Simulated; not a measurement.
# 1T-CaF2 bilayer (AB) in a perpendicular field, part 2 of 4

What dipole does a perpendicular field induce in the 1T-CaF2 bilayer (AB), and does the gap follow? A positive field points along +c.

Plane-wave DFT, PBE-D4, built-in PAW (the session's first sound run).

So far. Step 2 (Relaxation): The lattice constant a goes from 3.580 to 3.724 Å.

## Step 3: Single point, field 0

A sawtooth potential applies the field, turning back in the middle of the vacuum. With the dipole correction the typed value is the field outside the slab. The induced dipole is small, so the SCF threshold is tight.

The cell differs from the one that the last finished run ended in (c 43.776 → 23.079 Å).

The input, input.yaml:

```yaml
crystal:
  lattice:
    - [3.7236034674, 0.0, 0.0]
    - [-1.8618017337, 3.2247351964, 0.0]
    - [0.0, 0.0, 23.0789866196]
  atoms:
    - { symbol: F, position: [0.6666666667, 0.3333333333, 0.3899651292] }
    - { symbol: Ca, position: [0.0, 0.0, 0.4285216591] }
    - { symbol: F, position: [0.3333333333, 0.6666666667, 0.4659539422] }
    - { symbol: F, position: [0.0, 0.0, 0.5340460578] }
    - { symbol: Ca, position: [0.3333333333, 0.6666666667, 0.5714783409] }
    - { symbol: F, position: [0.6666666667, 0.3333333333, 0.6100348708] }
kpoints:
  mp_grid: { grid: [18, 18, 1] }
  band_path:
    path: [[0, 0, 0], [0.5, 0, 0], [0.33333333, 0.33333333, 0], [0, 0, 0]]
    npoints: 16
hamiltonian:
  xc: pbe
  dispersion: d4
scf:
  occupations: { method: fermi_dirac, width: 0.02585 }
  convergence: { dr2_threshold: 1.0e-10 }
efield:
  axis: 3
  dipole_correction: true
  ramp_position: 0.97
  ramp_width: 0.06
  amplitude: 0
output:
  dos: { projected: true, e_range: [-6, 5] }
  bader: true
  write_potential: true
  write_density: true
  volumetric_format: npy
  elf: true
```

On the command line:

```sh
$ dft run input.yaml --threads 4 --pin off --max-ram 6144MiB --backend cpu --events-out ev --progress --plain --runs-dir out
```

Numbers of over 12 decimals in the logs are rounded to 6 here.

The program printed:

```text
[...]
Crystal: 6 atoms, lattice volume = 277.124 Å³
Basis set: ecut = 420 eV, 5441 PW (Γ)
Bands: 30, of which v1, the nominal top of the filled ones, is band 24 counted from 1 (23 counted from 0)
Symmetry: 6 space group operations
k-points: 37 of 324 (time reversal used)
[...]
SCF iter   1: F=—  HF=-6879.575239 eV  |F-HF|=—  |Δ(HF+E_count)|=         —  Δρ=7.84e-4  dr2=4.49e-3  ethr=1.77e-3  p=0.000 e·Å  D=7.73e-14 V/Å  ΔV_dip=-0.00 eV  dr2_dipole=2.61e-9  V_vac-E_F(+/−)=4.77/4.77 eV  ⟨swp⟩=14.4  Hψ=7927  notcnv=0
efield: sawtooth ramp at fractional position 0.9700 (set: `efield.ramp_position`, or a place that a band, a saddle search or an elastic batch's reference lends), width 0.0600; the density the first Hamiltonian is built on has a dipole p = 0.000 e·Å; the dipole correction subtracts the counter field D = 7.73e-14 V/Å, which shifts the + side's vacuum level by -0.00 eV against the − side's; the planar-averaged density in the ramp window peaks in size at 3.6e-6 e/Å³
[...]
SCF iter   2: F=—  HF=-6879.576151 eV  |F-HF|=—  |Δ(HF+E_count)|=   9.12e-4  Δρ=8.59e-4  dr2=1.57e-3  ethr=9.35e-6  p=-0.000 e·Å  D=-1.79e-5 V/Å  ΔV_dip=0.00 eV  dr2_dipole=2.03e-9  V_vac-E_F(+/−)=4.84/4.84 eV  ⟨swp⟩=3.1  Hψ=2404  notcnv=0  defer=61
[...]
SCF iter   9: F=-6879.575993 eV  HF=-6879.575993 eV  |F-HF|=3.73e-11  |Δ(HF+E_count)|=  4.73e-10  Δρ=8.89e-8  dr2=1.45e-11  ethr=1.00e-12  p=-0.000 e·Å  D=-1.33e-6 V/Å  ΔV_dip=0.00 eV  dr2_dipole=4.28e-14  V_vac-E_F(+/−)=4.93/4.93 eV  ⟨swp⟩=11.6  Hψ=3927  notcnv=0
SCF 1 converged in 9 iterations: F = -6879.575993 eV  dr2 = 1.45e-11
[...]
NSCF: frozen V_eff on 49 k-points
efield: sawtooth ramp at fractional position 0.9700 (kept from the solve that this one continues, or follows in the run), width 0.0600; the density the first Hamiltonian is built on has a dipole p = -0.000 e·Å; the dipole correction subtracts the counter field D = -1.33e-6 V/Å, which shifts the + side's vacuum level by +0.00 eV against the − side's; the planar-averaged density in the ramp window peaks in size at 2.3e-7 e/Å³
[...]
SCF converged after 9 iterations
Free energy (F): -6879.575993 eV
[...]
Internal energy: -6879.575993 eV  (E = F + TS)
E sigma→0 (E₀):  -6879.575993 eV
Fermi energy:    -1.478046 eV
Dipole field:    D = -0.000002 V/Å  (p = -0.000002 e·Å, saw-weighted, corrected)
Work function:   Φ+ = 4.9291 eV   Φ− = 4.9291 eV
Levels:          The Fermi level and band energies are counted from a zero that moves with the ramp; work functions are not
[...]
--- Band table (eV; the first three rows and the last of 37) ---
  k-point 0: bands = [... 20 lower, -5.4113, -5.2686, -5.2249, -5.2249, 1.9575, 2.3563, 3.4125, 3.9534, ... 2 higher]
  k-point 1: bands = [... 20 lower, -5.4217, -5.2416, -5.2331, -5.2278, 2.0174, 2.3989, 3.4584, 3.9549, ... 2 higher]
  k-point 2: bands = [... 20 lower, -5.4377, -5.2380, -5.2379, -5.1975, 2.1887, 2.5245, 3.5920, 3.9155, ... 2 higher]
  k-point 36: bands = [... 20 lower, -5.2998, -5.2873, -5.2873, -5.1027, 3.6672, 4.0172, 4.0172, 4.3341, ... 2 higher]
--- Bader charges: 6 sites ---
  site symbol  charge [e]  shift [e]
     0      F     -0.8340     0.0003
     1     Ca      1.6616     0.0006
     2      F     -0.8276     0.0003
     3      F     -0.8276     0.0003
     4     Ca      1.6616     0.0006
     5      F     -0.8340     0.0003
  estimated error of the sums over rays = 2.0e-4 e
```

Wall time 15 s (4 threads of Intel Xeon Platinum 8488C (Sapphire Rapids), shared host); peak memory 0.78 GiB.

In the SCF lines HF is the Harris–Foulkes energy and dr2 the Hartree energy of the density residual, in eV; the loop may stop once dr2 is under the threshold and the program's other checks hold. Hψ counts applications of the Hamiltonian.

Numbers from this step:

```yaml
gap_on_the_k_mesh: 6.976 eV
dipole_along_the_normal: -2.40e-6 e·Å
gap_along_the_path: 6.975 eV
smallest_direct_gap_along_the_path: 7.182 eV
ionisation_energy_upper_face: 8.469 eV
electron_affinity_upper_face: 1.493 eV
gap_the_smaller_of_path_and_mesh: 6.975 eV
```

Running mean over a fixed 2.7 Å (it still follows the layers) of the planar mean; the ramp of the sawtooth is left out. Electron's electrostatic potential energy less the Fermi level against z:

```
z (Å)  electron's electrostatic potential energy less the Fermi level (eV)
    4                                                                 4.93
    5                                                                 4.93
    6                                                                 4.92
    7                                                                 4.76
    8                                                                 2.04
    9                                                                -2.63
   10                                                                -5.03
   11                                                                -3.24
   12                                                                -3.16
   13                                                                -4.94
   14                                                                -2.98
   15                                                                 1.70
   16                                                                 4.70
   17                                                                 4.92
   18                                                                 4.93
   19                                                                 4.93
   20                                                                 4.93
```

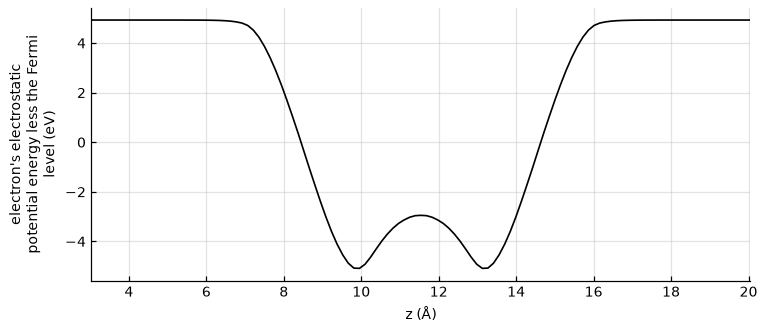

Electron's electrostatic potential energy less the Fermi level, plotted against z.

The density of states has structure finer than the step of the table below, so its rows give means over 1 eV, whole bins alone (the curve runs from -6 to 5 eV). Peaks (eV: height): -5.3: 25.2, -4.8: 19.5, -4.2: 23.8, -4.1: 24.2, -4.0: 38.7, -3.7: 32.5, -3.5: 27.8.

The density of states by energy, zero at the Fermi level of the run, which the smearing sets inside the gap; means over each step:

```csv
energy (eV),density of states (states/eV a cell)
-5,8.66
-4,12.9
-3,0
-2,0
-1,0
0,0
1,0
2,0
3,0.0188
4,0.852
```

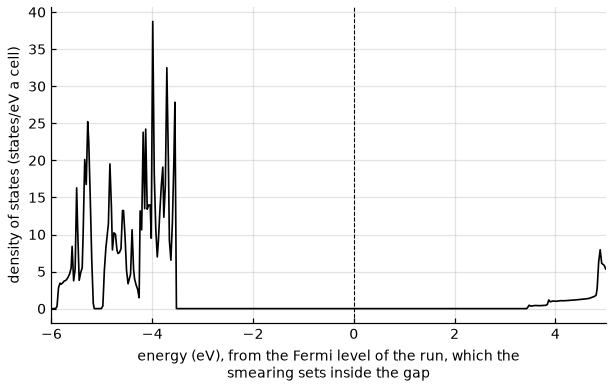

Density of states against energy.

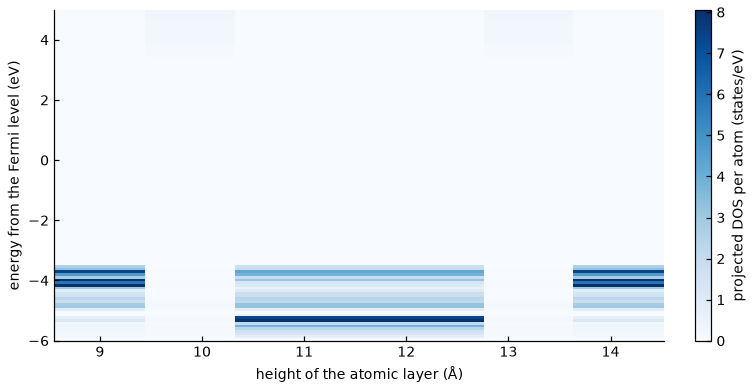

Projected DOS per atom over height of the atomic layer and energy from the Fermi level. Layers: F Ca F F Ca F from below.

Electronic bands along the path, in eV, zero at the Fermi level of the run, which the smearing sets inside the gap:

| point | band 21 | band 22 | band 23 | band 24 | band 25 | band 26 | band 27 | band 28 |
| --- | --- | --- | --- | --- | --- | --- | --- | --- |
| Γ | -3.93 | -3.79 | -3.75 | -3.75 | 3.44 | 3.83 | 4.89 | 5.43 |
| M | -4.01 | -3.96 | -3.67 | -3.55 | 4.83 | 5.28 | 5.61 | 5.78 |
| K | -3.82 | -3.81 | -3.81 | -3.62 | 5.15 | 5.50 | 5.50 | 5.81 |
| Γ | -3.93 | -3.79 | -3.75 | -3.75 | 3.44 | 3.83 | 4.89 | 5.43 |

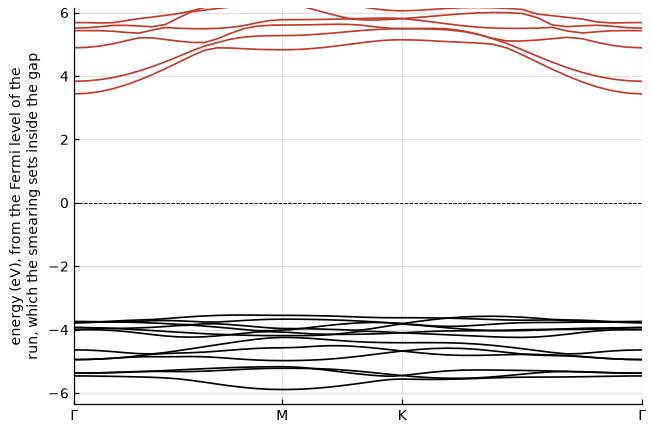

Electronic bands along the path; lines of filled and empty bands in two colours.

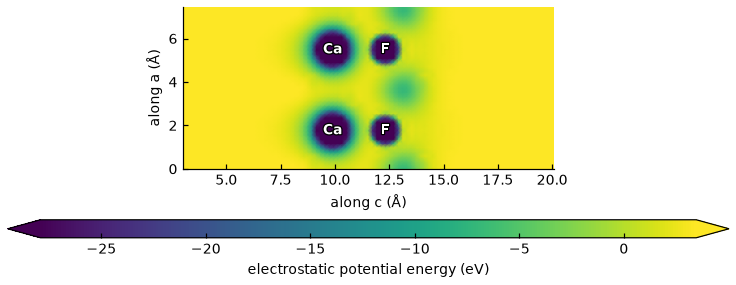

Electrostatic potential energy in the ca plane at fractional y = 0.000, with atoms of Ca and F within 0.2 Å of it. With pseudopotentials it is smooth inside the atoms' cores, unlike the true potential. The map starts off the cell's origin, so that atoms lie inside it. The far vacuum is left out of the map.

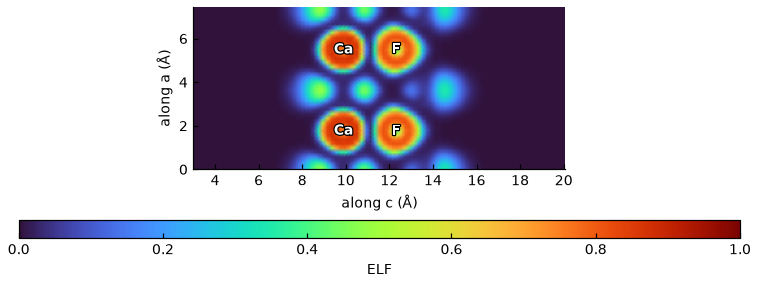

ELF in the ca plane at fractional y = 0.000, with atoms of Ca and F within 0.2 Å of it. It is the smooth field of the valence electrons, not physical close to the nuclei. The map starts off the cell's origin, so that atoms lie inside it. The far vacuum is left out of the map.

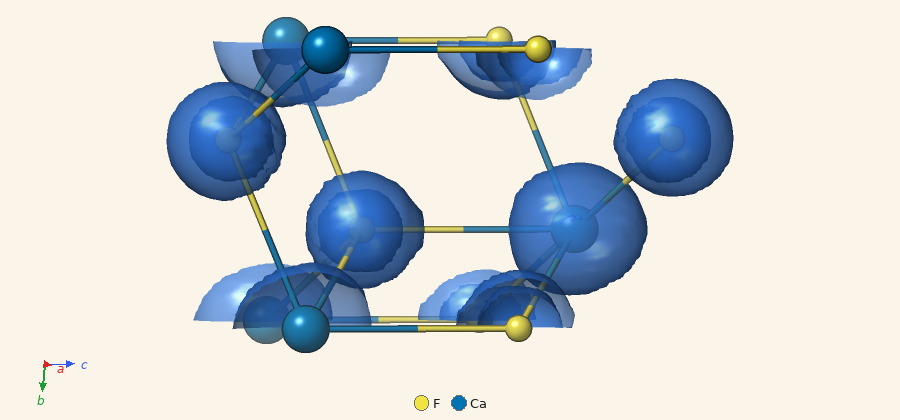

Surface of ELF = 0.8.

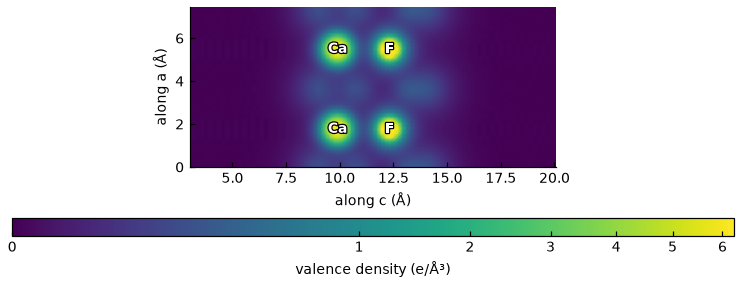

Valence density in the ca plane at fractional y = 0.000, with atoms of Ca and F within 0.2 Å of it. It is the smooth field of the valence electrons, not physical close to the nuclei. The map starts off the cell's origin, so that atoms lie inside it. The colour scale is stretched toward low values. The far vacuum is left out of the map.

The gap is 6.98 eV, with the valence edge 8.47 eV and the conduction edge 1.49 eV under the upper vacuum level.

## Step 4: Single point, field 0.1 V/Å

input.yaml, as its differences from that of step 3:

```diff
@@ -28,6 +28,4 @@
   ramp_width: 0.06
-  amplitude: 0
+  amplitude: 0.1
 output:
-  dos: { projected: true, e_range: [-6, 5] }
-  bader: true
   write_potential: true
@@ -35,2 +33 @@
   volumetric_format: npy
-  elf: true
```

The program printed:

```text
[...]
Crystal: 6 atoms, lattice volume = 277.124 Å³
Basis set: ecut = 420 eV, 5441 PW (Γ)
Bands: 30, of which v1, the nominal top of the filled ones, is band 24 counted from 1 (23 counted from 0)
Symmetry: 6 space group operations
k-points: 37 of 324 (time reversal used)
[...]
k-point 0: bands = [... 20 lower, -5.4419, -5.2339, -5.1924, -5.1924, 1.8723, 2.4135, 3.1333, 3.8930, ... 2 higher]
  k-point 1: bands = [... 20 lower, -5.4512, -5.2123, -5.2007, -5.1962, 1.9285, 2.4604, 3.1788, 3.9007, ... 2 higher]
  k-point 2: bands = [... 20 lower, -5.4680, -5.2093, -5.2085, -5.1713, 2.0893, 2.5981, 3.3144, 3.8715, ... 2 higher]
  k-point 36: bands = [... 20 lower, -5.3309, -5.3063, -5.2367, -5.0663, 3.6630, 3.9525, 4.0476, 4.3002, ... 2 higher]
[key lines of the parts left out:]
SCF converged after 12 iterations
Free energy (F): -6879.577279 eV
Fermi energy:    -1.504283 eV
Dipole field:    D = 0.016803 V/Å  (p = 0.025733 e·Å, saw-weighted, corrected)
```

The job ended after 9.3 s (4 threads; peak memory 0.74 GiB).

The dipole is 0.0257 e·Å, and the gap 6.860 eV.

## Step 5: Single point, field -0.1 V/Å

input.yaml, as its differences from that of step 4:

```diff
@@ -28,3 +28,3 @@
   ramp_width: 0.06
-  amplitude: 0.1
+  amplitude: -0.1
 output:
```

The program printed:

```text
[...]
Crystal: 6 atoms, lattice volume = 277.124 Å³
Basis set: ecut = 420 eV, 5441 PW (Γ)
Bands: 30, of which v1, the nominal top of the filled ones, is band 24 counted from 1 (23 counted from 0)
Symmetry: 6 space group operations
k-points: 37 of 324 (time reversal used)
[...]
k-point 0: bands = [... 20 lower, -5.4419, -5.2340, -5.1924, -5.1924, 1.8724, 2.4134, 3.1320, 3.8927, ... 2 higher]
  k-point 1: bands = [... 20 lower, -5.4512, -5.2124, -5.2007, -5.1962, 1.9286, 2.4603, 3.1775, 3.9006, ... 2 higher]
  k-point 2: bands = [... 20 lower, -5.4680, -5.2094, -5.2085, -5.1714, 2.0894, 2.5980, 3.3131, 3.8714, ... 2 higher]
  k-point 36: bands = [... 20 lower, -5.3309, -5.3063, -5.2367, -5.0663, 3.6630, 3.9526, 4.0475, 4.3001, ... 2 higher]
[key lines of the parts left out:]
SCF converged after 12 iterations
Free energy (F): -6879.577280 eV
Fermi energy:    -1.504253 eV
Dipole field:    D = -0.016805 V/Å  (p = -0.025737 e·Å, saw-weighted, corrected)
```

It took 9.2 s on 4 threads; peak memory 0.75 GiB; 36 s of CPU time.

The dipole is -0.0257 e·Å, and the gap 6.860 eV.

## Step 6: Single point, field 0.2 V/Å

input.yaml, as its differences from that of step 5:

```diff
@@ -28,3 +28,3 @@
   ramp_width: 0.06
-  amplitude: -0.1
+  amplitude: 0.2
 output:
```

The program printed:

```text
[...]
Crystal: 6 atoms, lattice volume = 277.124 Å³
Basis set: ecut = 420 eV, 5441 PW (Γ)
Bands: 30, of which v1, the nominal top of the filled ones, is band 24 counted from 1 (23 counted from 0)
Symmetry: 6 space group operations
k-points: 37 of 324 (time reversal used)
[...]
k-point 0: bands = [... 20 lower, -5.5040, -5.1595, -5.1242, -5.1242, 1.6815, 2.4585, 2.6951, 3.7850, ... 2 higher]
  k-point 1: bands = [... 20 lower, -5.5120, -5.1434, -5.1332, -5.1290, 1.7334, 2.5116, 2.7389, 3.8144, ... 2 higher]
  k-point 2: bands = [... 20 lower, -5.5280, -5.1507, -5.1436, -5.1048, 1.8835, 2.6669, 2.8685, 3.8392, ... 2 higher]
  k-point 36: bands = [... 20 lower, -5.3905, -5.2819, -5.1697, -4.9900, 3.6505, 3.8743, 4.0186, 4.3198, ... 2 higher]
[key lines of the parts left out:]
SCF converged after 12 iterations
Free energy (F): -6879.581139 eV
Fermi energy:    -1.564515 eV
Dipole field:    D = 0.033611 V/Å  (p = 0.051474 e·Å, saw-weighted, corrected)
```

Elapsed: 9.4 s, on 4 threads; peak memory 0.74 GiB.

The dipole is 0.0515 e·Å, and the gap 6.603 eV.

## Step 7: Single point, field -0.2 V/Å

input.yaml, as its differences from that of step 6:

```diff
@@ -28,3 +28,3 @@
   ramp_width: 0.06
-  amplitude: 0.2
+  amplitude: -0.2
 output:
```

The program printed:

```text
[...]
Crystal: 6 atoms, lattice volume = 277.124 Å³
Basis set: ecut = 420 eV, 5441 PW (Γ)
Bands: 30, of which v1, the nominal top of the filled ones, is band 24 counted from 1 (23 counted from 0)
Symmetry: 6 space group operations
k-points: 37 of 324 (time reversal used)
[...]
k-point 0: bands = [... 20 lower, -5.5040, -5.1595, -5.1243, -5.1243, 1.6816, 2.4580, 2.6941, 3.7849, ... 2 higher]
  k-point 1: bands = [... 20 lower, -5.5120, -5.1434, -5.1332, -5.1290, 1.7336, 2.5110, 2.7379, 3.8142, ... 2 higher]
  k-point 2: bands = [... 20 lower, -5.5279, -5.1507, -5.1437, -5.1048, 1.8837, 2.6663, 2.8674, 3.8391, ... 2 higher]
  k-point 36: bands = [... 20 lower, -5.3905, -5.2819, -5.1697, -4.9900, 3.6506, 3.8743, 4.0186, 4.3197, ... 2 higher]
[key lines of the parts left out:]
SCF converged after 12 iterations
Free energy (F): -6879.581140 eV
Fermi energy:    -1.564457 eV
Dipole field:    D = -0.033613 V/Å  (p = -0.051478 e·Å, saw-weighted, corrected)
```

The job ended after 9.6 s (4 threads; peak memory 0.75 GiB).

The dipole is -0.0515 e·Å, and the gap 6.603 eV.

## Step 8: Atoms held, field 0.35 V/Å

input.yaml, as its differences from that of step 7:

```diff
@@ -28,4 +28,6 @@
   ramp_width: 0.06
-  amplitude: -0.2
+  amplitude: 0.35
 output:
+  dos: { projected: true, e_range: [-6, 5] }
+  bader: true
   write_potential: true
@@ -33 +35,2 @@
   volumetric_format: npy
+  elf: true
```

The program printed:

```text
[...]
Crystal: 6 atoms, lattice volume = 277.124 Å³
Basis set: ecut = 420 eV, 5441 PW (Γ)
Bands: 30, of which v1, the nominal top of the filled ones, is band 24 counted from 1 (23 counted from 0)
Symmetry: 6 space group operations
k-points: 37 of 324 (time reversal used)
[...]
k-point 36: bands = [... 20 lower, -5.4763, -5.1900, -5.0537, -4.8539, 3.6176, 3.7458, 3.9033, 4.4107, ... 2 higher]
--- Bader charges: 6 sites ---
  site symbol  charge [e]  shift [e]
     0      F     -0.8388     0.0003
     1     Ca      1.6599     0.0006
     2      F     -0.8270     0.0003
     3      F     -0.8279     0.0003
     4     Ca      1.6631     0.0006
     5      F     -0.8292     0.0003
  estimated error of the sums over rays = 2.7e-4 e
[key lines of the parts left out:]
SCF converged after 12 iterations
Free energy (F): -6879.591758 eV
Fermi energy:    -1.709522 eV
Dipole field:    D = 0.058839 V/Å  (p = 0.090111 e·Å, saw-weighted, corrected)
```

Run time: 16 s. Hardware: 4 threads; peak memory 0.75 GiB; 63 s of CPU time.

The dipole is 0.0901 e·Å, and the gap 6.059 eV.

(Continued in part 3 of 4.)

[Logs are printed without paths, hosts, clocks, repeated set-up lines and the standing remarks that a program may print on its own settings, such as how far it seeks lower states.]

[Hosts, paths, dates, database ids (printed as entryN), source tags and the programs' standing remarks are cut or masked in the printed files.]

[Maps of the electrostatic potential energy from the program leave out the sawtooth potential of an applied field or a dipole correction, so their vacuum need not be flat; planar profiles and work functions include it.]
